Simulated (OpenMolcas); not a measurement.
**A workflow on BF (SMILES [B]F)**

Aim: a single-point energy (UHF/STO-3G), then the energy (CASSCF(2,2)/STO-3G), then the energy (CASPT2(2,2)/STO-3G), then a single-point energy (SC-NEVPT2(2,2)/STO-3G), then a single-point energy (MRCI(2,2)/STO-3G) of BF. 

The calculation is run with OpenMolcas 26.06.

2 further runs of the same task are left out: 1 for a known fault of the program, 1 set aside as unsound or not needed.

## 1. The structure to begin with

BF has 2 atoms, charge 0, and is taken as a singlet. SMILES: `[B]F`. The B1–F2 distance was set to 1.867 Å, away from the relaxed value.

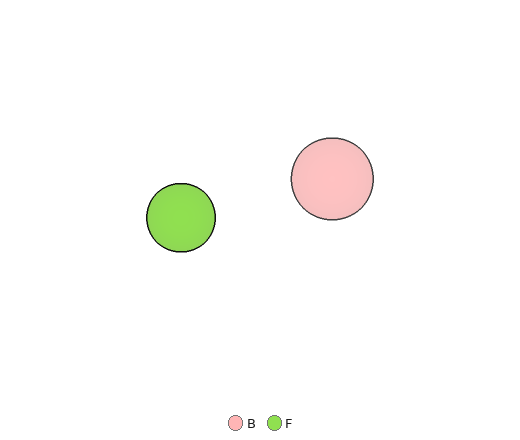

Viewed from a chosen angle; boron pink, fluorine green.

## 2. The energy at UHF/STO-3G (run 1)

File step1.input:

```
&gateway
baslib=$CurrDir
coord
2
angstrom
B        0.000000       0.000000      -0.622210
F        0.000000       0.000000       1.244390
basis=STO-3G
group=NoSym
&seward
&scf
uhf
scramble=0.25
prorbitals=1 1
```

The basis set STO-3G is read from a file made from the Basis Set Exchange's data (not shown).

Command:

```bash
$ export MOLCAS_MEM=1860
$ pymolcas step1.input > step1.log
```

Standard output:

```text
--- Start Module: gateway ---
[...]
--- Stop Module: gateway /rc=_RC_ALL_IS_WELL_ ---
--- Start Module: seward ---
[...]
      Basis functions           10
--- Stop Module: seward /rc=_RC_ALL_IS_WELL_ ---
--- Start Module: scf ---
[...]
       Convergence after  41 Iterations
[...]
::    Total SCF energy                               -122.1771111224
[...]
      Total spin, S                                     0.2166271194
[...]
      Total electronic charge=   14.000000
      Total            charge=   -0.000000
[...]
      Dipole Moment (debye):
      Origin of the operator (angstrom)=    0.0000    0.0000    0.5596
                   X= -1.1289E-06               Y=  1.7082E-06               Z= -1.4694E+00           Total=  1.4694E+00
      Quadrupole Moment (debye*angstrom):
[...]
--- Stop Module: scf /rc=_RC_ALL_IS_WELL_ ---
[...]
```

It took 1.9 s on 1 thread of Arm Neoverse V2, shared host; peak memory 0.37 GiB.

## 3. A single-point energy at CASSCF(2,2)/STO-3G (run 2)

File step2.inp:

```
>>> EXPORT MOLCAS_PRINT=2

&GATEWAY
 BasLib=$CurrDir
 Coord
 2
 angstrom
 B        0.000000       0.000000      -0.622210
 F        0.000000       0.000000       1.244390
 Basis=STO-3G
 Group=NoSym

&SEWARD

&RASSCF
 FileOrb=$CurrDir/step1.UnaOrb
 Spin=1
 Nactel=2 0 0
 Inactive=6
 Ras2=2
 OrbListing=Nothing
 OrbAppear=Compact
```

The basis set STO-3G is read from a file made from the Basis Set Exchange's data (not shown).

Command:

```bash
$ export MOLCAS_MEM=1860
$ pymolcas step2.inp > step2.log
```

Standard output:

```text
--- Start Module: gateway ---
[...]
--- Stop Module: gateway /rc=_RC_ALL_IS_WELL_ ---
--- Start Module: seward ---
[...]
      Basis functions           10
--- Stop Module: seward /rc=_RC_ALL_IS_WELL_ ---
--- Start Module: rasscf ---
[...]
      Number of active orbitals                  2
[...]
      Spin quantum number                      0.0
[...]
      Active orbitals                            2
[...]
      Number of CSFs                             3
[...]
      Number of root(s) required                 1
[...]
      Convergence after 10 iterations
[...]
      printout of CI-coefficients larger than  0.05 for root  1
      energy=    -122.196411
      conf/sym  11     Coeff  Weight
             1  20   0.97965 0.95971
             3  02  -0.20073 0.04029
      Natural orbitals and occupation numbers for root  1
      sym 1:   1.919418   0.080582
      ************************************************************************************************************************
      *                                                    Final results                                                     *
[...]
::    RASSCF root number  1 Total energy:   -122.19641110
[...]
      Total electronic charge=   14.000000
      Total            charge=   -0.000000
[...]
      Dipole Moment (debye):
      Origin of the operator (angstrom)=    0.0000    0.0000    0.5596
                   X=  1.0669E-08               Y=  4.4187E-08               Z= -1.5135E+00           Total=  1.5135E+00
      Quadrupole Moment (debye*angstrom):
[...]
--- Stop Module: rasscf /rc=_RC_ALL_IS_WELL_ ---
[...]
```

Wall time 1.4 s (1 thread of Arm Neoverse V2, shared host); peak memory 0.37 GiB.

## 4. A single-point energy at CASPT2(2,2)/STO-3G (run 3)

File step3.input:

```
&GATEWAY
  BASLIB=$CurrDir
  COORD
  2
  angstrom
  B        0.000000       0.000000      -0.622210
  F        0.000000       0.000000       1.244390
  BASIS=STO-3G
  GROUP=NoSym

&SEWARD

&RASSCF
  FILEORB=$CurrDir/step2.RasOrb
  SPIN=1
  NACTEL=2 0 0
  INACTIVE=6
  RAS2=2
  ORBLISTING=Nothing
  ORBAPPEAR=Compact

&CASPT2
  IMAGINARY=0.1
  FROZEN=2
```

The basis set STO-3G is read from a file made from the Basis Set Exchange's data (not shown).

Command:

```bash
$ export MOLCAS_MEM=1860
$ pymolcas step3.input > step3.log
```

Standard output:

```text
--- Start Module: gateway ---
[...]
--- Stop Module: gateway /rc=_RC_ALL_IS_WELL_ ---
[...]
      Basis functions           10
[...]
--- Start Module: rasscf ---
[...]
      Number of active orbitals                  2
[...]
      Spin quantum number                      0.0
[...]
      Active orbitals                            2
[...]
      Number of CSFs                             3
[...]
      Number of root(s) required                 1
[...]
      Convergence after  4 iterations
[...]
      printout of CI-coefficients larger than  0.05 for root  1
      energy=    -122.196411
      conf/sym  11     Coeff  Weight
             1  20   0.97965 0.95971
             3  02  -0.20073 0.04029
      Natural orbitals and occupation numbers for root  1
      sym 1:   1.919418   0.080582
      ************************************************************************************************************************
      *                                                    Final results                                                     *
[...]
::    RASSCF root number  1 Total energy:   -122.19641110
[...]
      Total electronic charge=   14.000000
      Total            charge=   -0.000000
[...]
      Dipole Moment (debye):
      Origin of the operator (angstrom)=    0.0000    0.0000    0.5596
                   X=  3.2672E-09               Y=  1.4309E-08               Z= -1.5135E+00           Total=  1.5135E+00
      Quadrupole Moment (debye*angstrom):
[...]
--- Stop Module: rasscf /rc=_RC_ALL_IS_WELL_ ---
--- Start Module: caspt2 ---
[...]
 ###    WARNING: User changed nr of frozen orbitals.                         ###
 ###############################################################################
[...]
      E2 (Variational):          -0.0596882123
      Total energy:            -122.2560993134
[...]
      Reference weight:           0.95806
[...]
::    CASPT2 Root  1     Total energy:   -122.25609931
[...]
--- Stop Module: caspt2 /rc=_RC_ALL_IS_WELL_ ---
[...]
```

Run time: 1.4 s. Hardware: 1 thread of Arm Neoverse V2, shared host; peak memory 0.37 GiB.

## 5. The energy at SC-NEVPT2(2,2)/STO-3G (run 4)

File step4.input:

```
&GATEWAY
BasLib
$CurrDir
Coord
2
angstrom
B        0.000000       0.000000      -0.622210
F        0.000000       0.000000       1.244390
Basis
STO-3G
Group
NoSym
&SEWARD
&RASSCF
FileOrb
$CurrDir/step2.RasOrb
Spin
1
Nactel
2 0 0
Inactive
6
Ras2
2
OrbListing
Nothing
OrbAppear
Compact
&CASPT2
SC-NEVPT2
Frozen
2
```

The basis set STO-3G is read from a file made from the Basis Set Exchange's data (not shown).

Command:

```bash
$ export MOLCAS_MEM=1860
$ pymolcas step4.input > step4.log
```

Standard output:

```text
--- Start Module: gateway ---
[...]
--- Stop Module: gateway /rc=_RC_ALL_IS_WELL_ ---
[...]
      Basis functions           10
[...]
--- Start Module: rasscf ---
[...]
      Number of active orbitals                  2
[...]
      Spin quantum number                      0.0
[...]
      Active orbitals                            2
[...]
      Number of CSFs                             3
[...]
      Number of root(s) required                 1
[...]
      Convergence after  4 iterations
[...]
      printout of CI-coefficients larger than  0.05 for root  1
      energy=    -122.196411
      conf/sym  11     Coeff  Weight
             1  20   0.97965 0.95971
             3  02  -0.20073 0.04029
      Natural orbitals and occupation numbers for root  1
      sym 1:   1.919418   0.080582
      ************************************************************************************************************************
      *                                                    Final results                                                     *
[...]
::    RASSCF root number  1 Total energy:   -122.19641110
[...]
      Total electronic charge=   14.000000
      Total            charge=   -0.000000
[...]
      Dipole Moment (debye):
      Origin of the operator (angstrom)=    0.0000    0.0000    0.5596
                   X=  3.2672E-09               Y=  1.4309E-08               Z= -1.5135E+00           Total=  1.5135E+00
      Quadrupole Moment (debye*angstrom):
[...]
--- Stop Module: rasscf /rc=_RC_ALL_IS_WELL_ ---
--- Start Module: caspt2 ---
[...]
 ###    WARNING: User changed nr of frozen orbitals.                         ###
 ###############################################################################
[...]
      E2 (Variational):          -0.0546616672
[...]
      E2 (Variational):          -0.0546578004
      Total energy:            -122.2510689014
[...]
      Reference weight:           0.96426
[...]
::    SC-NEVPT2 Root  1     Total energy:   -122.25106890
[...]
--- Stop Module: caspt2 /rc=_RC_ALL_IS_WELL_ ---
[...]
```

Wall time 1.4 s (1 thread of Arm Neoverse V2, shared host); peak memory 0.37 GiB.

## 6. A single-point energy at MRCI(2,2)/STO-3G (run 5)

File step5.inp:

```
&GATEWAY
BASLIB
$CurrDir
COORD
2
angstrom
B        0.000000       0.000000      -0.622210
F        0.000000       0.000000       1.244390
BASIS
STO-3G
GROUP
NoSym
&SEWARD
&RASSCF
FILEORB
$CurrDir/step2.RasOrb
SPIN
1
NACTEL
2 0 0
INACTIVE
6
RAS2
2
ORBLISTING
Nothing
ORBAPPEAR
Compact
&MOTRA
LUMORB
FROZEN
2
&GUGA
ELECTRONS
10
SPIN
1
INACTIVE
4
ACTIVE
2
CIALL
1
&MRCI
SDCI
```

The basis set STO-3G is read from a file made from the Basis Set Exchange's data (not shown).

Command:

```bash
$ export MOLCAS_MEM=1860
$ pymolcas step5.inp > step5.log
```

Standard output:

```text
--- Start Module: gateway ---
[...]
--- Stop Module: gateway /rc=_RC_ALL_IS_WELL_ ---
[...]
      Basis functions           10
[...]
      Number of active orbitals                  2
[...]
      Spin quantum number                      0.0
[...]
      Active orbitals                            2
[...]
      Number of CSFs                             3
[...]
      Number of root(s) required                 1
[...]
      Convergence after  4 iterations
[...]
      printout of CI-coefficients larger than  0.05 for root  1
      energy=    -122.196411
      conf/sym  11     Coeff  Weight
             1  20   0.97965 0.95971
             3  02  -0.20073 0.04029
      Natural orbitals and occupation numbers for root  1
      sym 1:   1.919418   0.080582
      ************************************************************************************************************************
      *                                                    Final results                                                     *
[...]
::    RASSCF root number  1 Total energy:   -122.19641110
[...]
      Dipole Moment (debye):
      Origin of the operator (angstrom)=    0.0000    0.0000    0.5596
                   X=  3.2672E-09               Y=  1.4309E-08               Z= -1.5135E+00           Total=  1.5135E+00
      Quadrupole Moment (debye*angstrom):
[...]
      *** WARNING: Default frozen orbitals is overwritten by user input.
      *** Default values:   2
[...]
--- Start Module: guga ---
[...]
--- Stop Module: guga /rc=_RC_ALL_IS_WELL_ ---
--- Start Module: mrci ---
[...]
       (But an ACPF correction will be computed)
       USE THE DEFAULT ACPF G-VALUE GFAC=  0.20000000000000001
[...]
                      CI ENERGY:  -122.28464606
[...]
                ACPF CORRECTION:    -0.01014284
[...]
      Total electronic charge=   14.000000
      Total            charge=   -0.000000
[...]
     ACPF CORRECTION:     -0.01014284
[...]
  CI State   1     Total energy:   -122.28464606     QDav:     -0.01305369     QACPF:     -0.01014284
[...]
--- Stop Module: mrci /rc=_RC_ALL_IS_WELL_ ---
[...]
```

Run time: 1.4 s. Hardware: 1 thread of Arm Neoverse V2, shared host; peak memory 0.37 GiB.

## 7. What came out

| quantity | value |
| --- | --- |
| run 1, UHF/STO-3G: total energy | -122.17711 Eh |
| run 1, UHF/STO-3G: dipole moment | 1.47 D |
| run 1, UHF/STO-3G: HOMO energy | -7.64 eV |
| run 1, UHF/STO-3G: LUMO energy | 6.43 eV |
| run 1, UHF/STO-3G: HOMO–LUMO gap | 14.07 eV |
| run 1, UHF/STO-3G: ⟨S²⟩ | 0.264 |
| run 2, CASSCF(2,2)/STO-3G: total energy | -122.19641 Eh |
| run 2, CASSCF(2,2)/STO-3G: dipole moment (CASSCF density) | 1.51 D |
| run 3, CASPT2(2,2)/STO-3G: total energy | -122.25610 Eh |
| run 3, CASPT2(2,2)/STO-3G: dipole moment (CASSCF density) | 1.51 D |
| run 4, SC-NEVPT2(2,2)/STO-3G: total energy | -122.25107 Eh |
| run 4, SC-NEVPT2(2,2)/STO-3G: dipole moment (CASSCF density) | 1.51 D |
| run 5, MRCI(2,2)/STO-3G: total energy | -122.28465 Eh |
| run 5, MRCI(2,2)/STO-3G: dipole moment (CASSCF density) | 1.51 D |

⟨S²⟩ (run 1, UHF/STO-3G) is 0.26 where a pure singlet has 0.00: the reference is spin-contaminated. The run (run 1, UHF/STO-3G) may have ended on a state above the lowest.
